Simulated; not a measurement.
## Run report: Hf3TiO8, band-structure calculation (part 1 of 2)

The run: band-structure calculation of Hf3TiO8 (Cmmm, 12 atoms in the cell). Method and program: DFT, PBE with spin-orbit coupling, plane waves, PAW.

The structure was built on a prototype by a generator; it need not be a known phase. The geometry comes from this level: r2SCAN. Figures and captions count atoms from 1; the log counts them from 0 in places.

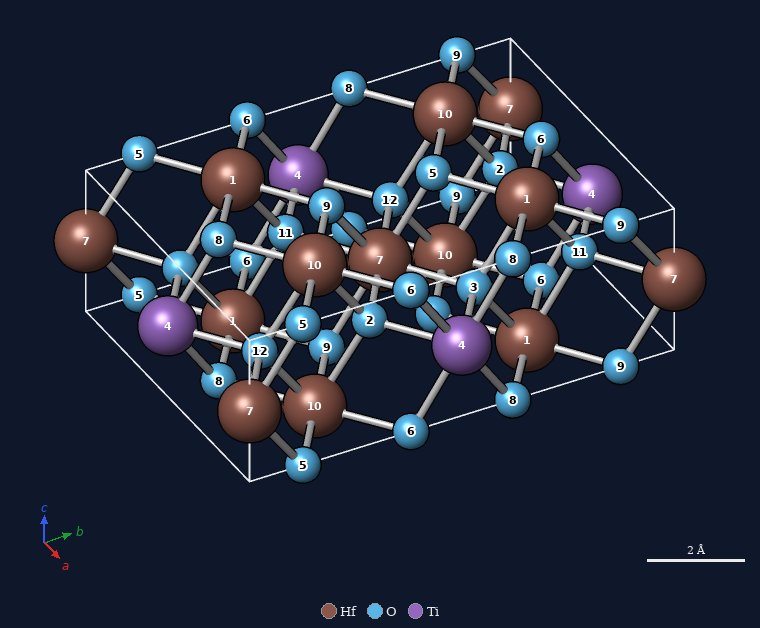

Fig. 1: The structure as given in the input (ball-and-stick view of the cell 2 times as large as that of the calculation, set on its symmetry axes, seen at an oblique angle; atoms are numbered from 1 in the order of the input). An atom can appear more than once, as a periodic image. Near neighbours in the periodic cell (some may lie outside the picture): Hf has 8 O at 2.16 to 2.19 Å; O has 3 Hf at 2.18 to 2.19 Å and 1 Ti at 2.11 Å; Ti has 8 O at 2.11 to 2.14 Å; O has 4 Hf at 2.16 to 2.17 Å; O has 2 Hf at 2.19 Å and 2 Ti at 2.14 Å.

Results in brief

```csv
quantity,value
outcome,converged
space group (tolerance 0.01 Å),Cmmm (65)
electrons treated,138
free energy,−54277.6562 eV
Fermi energy,15.336 eV
gap on the k-point mesh,1.70 eV
net moment of the cell,0.00 μB
integrated absolute moment,0.00 μB
pressure,5.76 GPa
largest force (length of the vector),0.038 eV/Å
hardware,"1 × NVIDIA H100 80GB HBM3, 2 threads of AMD EPYC (Zen 3), 1656 GiB of memory available, shared host"
wall time,34 s (CPU time 14 s)
peak memory,1.8 GiB
```

The cell is under a pressure of 5.8 GPa at this level, so it is not at its equilibrium volume.

The input
```yaml
crystal:
  lattice:
    - [3.5260980537, -4.998021634, 0.0]
    - [3.5260980537, 4.998021634, 0.0]
    - [0.0, 0.0, 3.5426521698]
  atoms:
    - { symbol: Hf, position: [0.0, 0.5, 0.0] }
    - { symbol: O, position: [0.3798694725, 0.133361749, 0.5] }
    - { symbol: O, position: [0.133361749, 0.3798694725, 0.5] }
    - { symbol: Ti, position: [0.5, 0.5, 0.5] }
    - { symbol: O, position: [0.8741962282, 0.1258037718, 0.0] }
    - { symbol: O, position: [0.6199237342, 0.3800762658, 0.0] }
    - { symbol: Hf, position: [0.0, 0.0, 0.5] }
    - { symbol: O, position: [0.3800762658, 0.6199237342, 0.0] }
    - { symbol: O, position: [0.1258037718, 0.8741962282, 0.0] }
    - { symbol: Hf, position: [0.5, 0.0, 0.0] }
    - { symbol: O, position: [0.866638251, 0.6201305275, 0.5] }
    - { symbol: O, position: [0.6201305275, 0.866638251, 0.5] }
kpoints:
  mp_grid: { grid: [4, 4, 8] }
  band_path:
    path:
      - [0.0, 0.0, 0.0]
      - [-0.5, 0.5, 0.0]
      - [-0.3744321243, 0.6255678757, 0.0]
      - [0.3744321243, 0.3744321243, 0.0]
      - [0.0, 0.0, 0.5]
      - [0.3744321243, 0.3744321243, 0.5]
      - [-0.3744321243, 0.6255678757, 0.5]
      - [-0.5, 0.5, 0.5]
      - [0.0, 0.5, 0.0]
    npoints: 1
hamiltonian:
  xc: pbe
scf:
  occupations: { method: fixed }
  n_extra_bands: 14
magnetization:
  noncollinear: true
  spin_orbit: true
output:
  forces: true
  stress: true
  eigenvalues: true
  write_density: true
  write_potential: true
  elf: true
  volumetric_format: npy
```

Log
```
scf.n_extra_bands = 14 over 138 filled bands (N_el = 138.0): the run solves 152 bands
Engine: dft, x86_64-unknown-linux-gnu
Pseudopotentials: kind: paw_fr
Pseudopotential: Hf, paw_fr, valence charge 26, recommended cutoff 420 eV (normal), Hf.paw#standard-fr
Pseudopotential: O, paw_fr, valence charge 6, recommended cutoff 420 eV (normal), O.paw#standard-fr
Pseudopotential: Ti, paw_fr, valence charge 12, recommended cutoff 420 eV (normal), Ti.paw#standard-fr
Functional definition: PBE
  parameter kappa = 0.804
  parameter beta = 0.06672455060314922
  exchange = pbe_x(kappa = kappa, mu = beta*pi^2/3)
  correlation = pbe_c(beta = beta)
non-collinear run that drives no moment, with spin-orbit: no starting moment large enough to seed its density (crystal.atoms[].spin), no starting occupations that ask for one, no magnetisation constraint and no magnetic field, so the semilocal B_xc is pinned to zero
Crystal: 12 atoms, lattice volume = 124.868 Å³
Basis set: ecut = 420 eV, 2449 PW (Γ), exchange–correlation on 90×90×48 points (8 copies of the dense FFT grid, shifted against one another)
Bands: 152, of which v1, the nominal top of the filled ones, is band 138 counted from 1 (137 counted from 0)
Symmetry: 8 space group operations + 8 with time reversal
Magnetic group: BNS 65.482 (UNI 580), of the structure as read, at distance tolerance 5.0e-5 Å
k-points: 35 of 128
Projection manifold: j_resolved (fully-relativistic pseudo-atomic orbitals)
Non-local potential: Hf, projectors of the file, l = 0: 3, l = 1: 4, l = 2: 4, l = 3: 6
Non-local potential: O, projectors of the file, l = 0: 2, l = 1: 4, l = 2: 2
Non-local potential: Ti, projectors of the file, l = 0: 3, l = 1: 4, l = 2: 6, l = 3: 2
PAW form: soft (Blöchl's): semilocal exchange-correlation on the pseudo side does not see the compensation charge
PAW one-centre angular grid: Hf, 590 points (default); XC on 64 Gauss nodes
PAW one-centre angular grid: O, 110 points (default); XC on 64 Gauss nodes
PAW one-centre angular grid: Ti, 590 points (default); XC on 96 Gauss nodes
Initial density: superposition of atomic densities (chi_scale 0.1, normalization cell, long waves kept (reshape's long-wave potential 0.16 eV rms))
Initial wavefunctions: pseudopotential atomic-orbital guess
Functional: x = pbe(κ = 0.804, μ = 0.2195149727645171), c = pbe(β = 0.06672455060314922)
SCF iter   1: F=—  HF=-54282.201028 eV  |F-HF|=—  |Δ(HF+E_count)|=         —  Δρ=9.67e-2  dr2=1.82e1  dr2_m=0.00e0 (ungated)  ethr=3.10e-3  |M|=0.00e0 ∫|m|=0.00e0 μB  |m|>n=0.0e0 m-floor=0.0e0 τ_xc=0.0e0  β_m=0.30  ⟨swp⟩=3.9  Hψ=10001  notcnv=0  defer=294
preconditioner: auto → Resta (q_TF=auto, 2.774 Å⁻¹)  ε∞=6.1  [insulator: Δε(μ)=2.069 eV  Ē_g=16.461 eV  n_scr=48 (ndim 8)  ℏωp=37.0 eV  f_vac=0.000  ε∞_Penn≈6.1]
spin=Noncollinear: Resta preconditioning applied to the charge; magnetization (m_x, m_y, m_z) channels mix plain (no charge-response kernel on spin).
SCF iter   2: F=—  HF=-54279.287968 eV  |F-HF|=—  |Δ(HF+E_count)|=    2.91e0  Δρ=6.18e-2  dr2=6.86e0  dr2_m=0.00e0 (ungated)  ethr=3.10e-3  |M|=0.00e0 ∫|m|=0.00e0 μB  |m|>n=0.0e0 m-floor=0.0e0 τ_xc=0.0e0  β_m=0.50  ⟨swp⟩=3.0  Hψ=5572  notcnv=0  defer=284
SCF iter   3: F=—  HF=-54277.748846 eV  |F-HF|=—  |Δ(HF+E_count)|=    1.54e0  Δρ=2.68e-2  dr2=8.88e-1  dr2_m=0.00e0 (ungated)  ethr=3.10e-3  |M|=0.00e0 ∫|m|=0.00e0 μB  |m|>n=0.0e0 m-floor=0.0e0 τ_xc=0.0e0  β_m=0.55  ⟨swp⟩=3.0  Hψ=6768  notcnv=0  defer=350
SCF iter   4: F=—  HF=-54277.646790 eV  |F-HF|=—  |Δ(HF+E_count)|=   1.02e-1  Δρ=1.40e-2  dr2=3.08e-1  dr2_m=0.00e0 (ungated)  ethr=6.44e-4  |M|=0.00e0 ∫|m|=0.00e0 μB  |m|>n=0.0e0 m-floor=0.0e0 τ_xc=0.0e0  β_m=0.58  ⟨swp⟩=3.0  Hψ=5038  notcnv=0  defer=350
SCF iter   5: F=—  HF=-54277.639189 eV  |F-HF|=—  |Δ(HF+E_count)|=   7.60e-3  Δρ=6.33e-3  dr2=4.95e-2  dr2_m=0.00e0 (ungated)  ethr=2.24e-4  |M|=0.00e0 ∫|m|=0.00e0 μB  |m|>n=0.0e0 m-floor=0.0e0 τ_xc=0.0e0  β_m=0.72  ⟨swp⟩=2.1  Hψ=4975  notcnv=0  defer=350
SCF iter   6: F=—  HF=-54277.654379 eV  |F-HF|=—  |Δ(HF+E_count)|=   1.52e-2  Δρ=2.98e-3  dr2=1.11e-2  dr2_m=0.00e0 (ungated)  ethr=3.59e-5  |M|=0.00e0 ∫|m|=0.00e0 μB  |m|>n=0.0e0 m-floor=0.0e0 τ_xc=0.0e0  β_m=0.70  ⟨swp⟩=2.0  Hψ=3685  notcnv=0  defer=350
SCF iter   7: F=—  HF=-54277.655748 eV  |F-HF|=—  |Δ(HF+E_count)|=   1.37e-3  Δρ=9.36e-4  dr2=1.14e-3  dr2_m=0.00e0 (ungated)  ethr=8.07e-6  |M|=0.00e0 ∫|m|=0.00e0 μB  |m|>n=0.0e0 m-floor=0.0e0 τ_xc=0.0e0  β_m=0.85  ⟨swp⟩=2.0  Hψ=4594  notcnv=0  defer=350
SCF iter   8: F=—  HF=-54277.655705 eV  |F-HF|=—  |Δ(HF+E_count)|=   4.31e-5  Δρ=5.96e-4  dr2=3.94e-4  dr2_m=0.00e0 (ungated)  ethr=8.28e-7  |M|=0.00e0 ∫|m|=0.00e0 μB  |m|>n=0.0e0 m-floor=0.0e0 τ_xc=0.0e0  β_m=0.84  ⟨swp⟩=2.0  Hψ=5138  notcnv=0  defer=350
SCF iter   9: F=—  HF=-54277.656633 eV  |F-HF|=—  |Δ(HF+E_count)|=   9.28e-4  Δρ=2.97e-4  dr2=1.16e-4  dr2_m=0.00e0 (ungated)  ethr=2.86e-7  |M|=0.00e0 ∫|m|=0.00e0 μB  |m|>n=0.0e0 m-floor=0.0e0 τ_xc=0.0e0  β_m=0.78  ⟨swp⟩=2.0  Hψ=4865  notcnv=0  defer=350
SCF iter  10: F=—  HF=-54277.655629 eV  |F-HF|=—  |Δ(HF+E_count)|=   1.00e-3  Δρ=5.22e-5  dr2=3.04e-6  dr2_m=0.00e0 (ungated)  ethr=8.44e-8  |M|=0.00e0 ∫|m|=0.00e0 μB  |m|>n=0.0e0 m-floor=0.0e0 τ_xc=0.0e0  β_m=0.77  ⟨swp⟩=2.0  Hψ=4194  notcnv=0  defer=350
SCF iter  11: F=—  HF=-54277.656149 eV  |F-HF|=—  |Δ(HF+E_count)|=   5.21e-4  Δρ=2.69e-5  dr2=9.71e-7  dr2_m=0.00e0 (ungated)  ethr=2.21e-9  |M|=0.00e0 ∫|m|=0.00e0 μB  |m|>n=0.0e0 m-floor=0.0e0 τ_xc=0.0e0  β_m=0.71  ⟨swp⟩=2.3  Hψ=4984  notcnv=0  defer=350
SCF iter  12: F=—  HF=-54277.656150 eV  |F-HF|=—  |Δ(HF+E_count)|=   9.45e-7  Δρ=1.25e-5  dr2=1.33e-7  dr2_m=0.00e0 (ungated)  ethr=7.04e-10  |M|=0.00e0 ∫|m|=0.00e0 μB  |m|>n=0.0e0 m-floor=0.0e0 τ_xc=0.0e0  β_m=0.77  ⟨swp⟩=2.2  Hψ=4920  notcnv=0  defer=350
SCF iter  13: F=-54277.656151 eV  HF=-54277.656151 eV  |F-HF|=1.70e-9  |Δ(HF+E_count)|=   4.04e-7  Δρ=5.99e-6  dr2=3.05e-8  dr2_m=0.00e0 (ungated)  ethr=7.25e-11  |M|=0.00e0 ∫|m|=0.00e0 μB  |m|>n=0.0e0 m-floor=0.0e0 τ_xc=0.0e0  ⟨swp⟩=17.2  Hψ=29545  notcnv=0
SCF 1 converged in 13 iterations: F = -54277.656151 eV  dr2 = 3.05e-8
  greatest PAW one-centre occupation: 0.999 electrons in one spin orbital (limit 2), on the Ti atom at site 3 (counted from 0), in its partial waves of l = 0
```

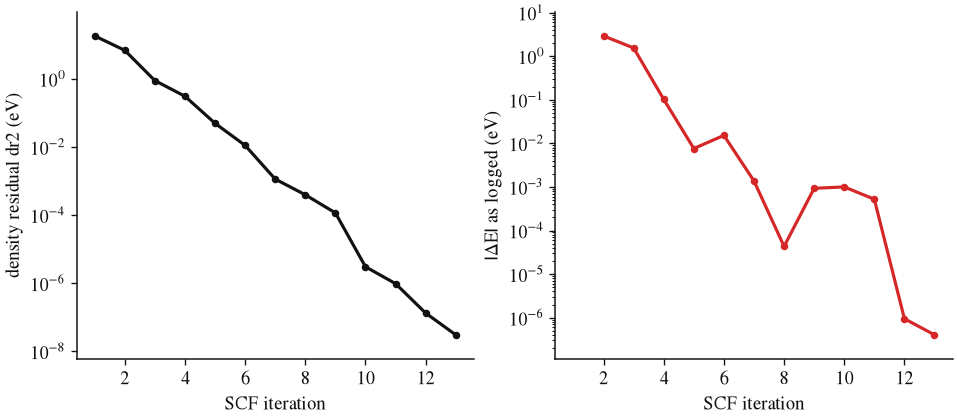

Fig. 2: Convergence of the self-consistent field: density residual dr2 and size of the energy change against the SCF iteration. The residual falls at every step.

```
NSCF: frozen V_eff on 9 k-points
SCF converged after 13 iterations
Magnetization: |M| = 0.0000 μB,  M = (+0.0000, +0.0000, +0.0000) μB
Absolute magnetization: 0.0000 μB (∫|m|)
  site 0: m = (+0.0000, +0.0000, +0.0000) μB, |m| = 0.0000 μB  (R = 0.89 Å)
  site 1: m = (+0.0000, +0.0000, +0.0000) μB, |m| = 0.0000 μB  (R = 0.87 Å)
  site 2: m = (+0.0000, +0.0000, +0.0000) μB, |m| = 0.0000 μB  (R = 0.87 Å)
  site 3: m = (+0.0000, +0.0000, +0.0000) μB, |m| = 0.0000 μB  (R = 0.87 Å)
  site 4: m = (+0.0000, +0.0000, +0.0000) μB, |m| = 0.0000 μB  (R = 0.89 Å)
  site 5: m = (+0.0000, +0.0000, +0.0000) μB, |m| = 0.0000 μB  (R = 0.88 Å)
  site 6: m = (+0.0000, +0.0000, +0.0000) μB, |m| = 0.0000 μB  (R = 0.90 Å)
  site 7: m = (+0.0000, +0.0000, +0.0000) μB, |m| = 0.0000 μB  (R = 0.88 Å)
  site 8: m = (+0.0000, +0.0000, +0.0000) μB, |m| = 0.0000 μB  (R = 0.89 Å)
  site 9: m = (+0.0000, +0.0000, +0.0000) μB, |m| = 0.0000 μB  (R = 0.89 Å)
  site 10: m = (+0.0000, +0.0000, +0.0000) μB, |m| = 0.0000 μB  (R = 0.87 Å)
  site 11: m = (+0.0000, +0.0000, +0.0000) μB, |m| = 0.0000 μB  (R = 0.87 Å)
Free energy (F): -54277.656151 eV
Harris-Foulkes:  -54277.656151 eV  (|F-HF|=1.70e-9)
Internal energy: -54277.656151 eV  (E = F + TS)
E sigma→0 (E₀):  -54277.656151 eV
Fermi energy:    15.335613 eV
--- Per-component energies (eV) ---
  E_band       = 6.556857
  E_kinetic    = 2944.431119
  E_local      = -19149.572358  (includes V_loc(G=0)·N_el)
  E_nonlocal   = -3346.669040
  E_hartree    = 8704.985416
  E_xc         = -1590.860532
  E_vxc        = -1679.310171  (∫ρ·V_xc dr)
  E_paw        = -23145.057950  (= ΣΔE_a)
  E_vpaw       = 3827.686270  (= ΣTr[D̂ρ^β])
  E_aug_tail   = 0.019569  (compensation charges beyond the density's cutoff)
  E_ewald      = -18694.932375
  E_smearing   = -0.000000  (= −TS)
  E_closure    = 0.000000  (closes the sum)
  Σ components = -54277.656151   (vs F -54277.656151, Δ=0.00e0)
--- Forces (eV/Å), atoms counted from 1 ---
  atom   1  Hf     0.00000000     0.00000000     0.00000000
  atom   2  O      0.02264305     0.01866532     0.00000000
  atom   3  O      0.02264305    -0.01866532     0.00000000
  atom   4  Ti     0.00000000     0.00000000     0.00000000
  atom   5  O      0.00000000    -0.00991745     0.00000000
  atom   6  O      0.00000000     0.03798591     0.00000000
  atom   7  Hf    -0.00000000     0.00000000     0.00000000
  atom   8  O      0.00000000    -0.03798591     0.00000000
  atom   9  O      0.00000000     0.00991745     0.00000000
  atom  10  Hf     0.00000000    -0.00000000     0.00000000
  atom  11  O     -0.02264305     0.01866532     0.00000000
  atom  12  O     -0.02264305    -0.01866532     0.00000000
  max |Σ_I F_I| component: 1.39e-17 eV/Å
--- Stress (GPa, compression-positive) ---
        5.735256       0.000000       0.000000
        0.000000       5.792621       0.000000
        0.000000       0.000000       5.746508
  P = ⅓ Tr σ = 5.7581 GPa (57.581 kbar)
--- Band table (eV; the first three rows and the last of 35) ---
  k-point 0: bands = ["-45.8086", "-45.8086", "-45.5677", "-45.5677", "-45.5618", "-45.5618", "-42.2210", "-42.2210", "-20.1791", "-20.1791", "-19.9533", "-19.9533", "-19.9079", "-19.9079", "-18.8305", "-18.8305", "-18.1986", "-18.1986", "-18.1248", "-18.1248", "-12.7520", "-12.7520", "-12.5807", "-12.5807", "-12.3860", "-12.3860", "-12.2273", "-12.2273", "-12.1809", "-12.1809", "-12.1505", "-12.1505", "-3.7724", "-3.7724", "-2.5774", "-2.5774", "-2.3901", "-2.3901", "-1.7553", "-1.7553", "-1.6106", "-1.6106", "-1.4998", "-1.4998", "-1.3567", "-1.3567", "-0.5377", "-0.5377", "3.3762", "3.3762", "3.3859", "3.3859", "3.4148", "3.4148", "3.6178", "3.6178", "3.6206", "3.6206", "3.6321", "3.6321", "3.6425", "3.6425", "3.6547", "3.6547", "3.7032", "3.7032", "5.1029", "5.1029", "5.1195", "5.1195", "5.1273", "5.1273", "5.1494", "5.1494", "5.3466", "5.3466", "5.3518", "5.3518", "5.3637", "5.3637", "5.3650", "5.3650", "5.3738", "5.3738", "5.3836", "5.3836", "5.3906", "5.3906", "5.4561", "5.4561", "8.5617", "8.5617", "9.6497", "9.6497", "9.6698", "9.6698", "9.6990", "9.6990", "10.7549", "10.7549", "10.7700", "10.7700", "10.8035", "10.8035", "10.8325", "10.8325", "11.3704", "11.3704", "11.6689", "11.6689", "12.1240", "12.1240", "12.1633", "12.1633", "12.3039", "12.3039", "12.3894", "12.3894", "13.0825", "13.0825", "13.1669", "13.1669", "13.3405", "13.3405", "13.4791", "13.4791", "13.5690", "13.5690", "13.6339", "13.6339", "14.5538", "14.5538", "14.6682", "14.6682", "14.6802", "14.6802", "15.3356", "15.3356", "17.0386", "17.0386", "17.0788", "17.0788", "18.6411", "18.6411", "18.8785", "18.8785", "18.9614", "18.9614", "19.1097", "19.1097", "19.3362", "19.3362"]
```
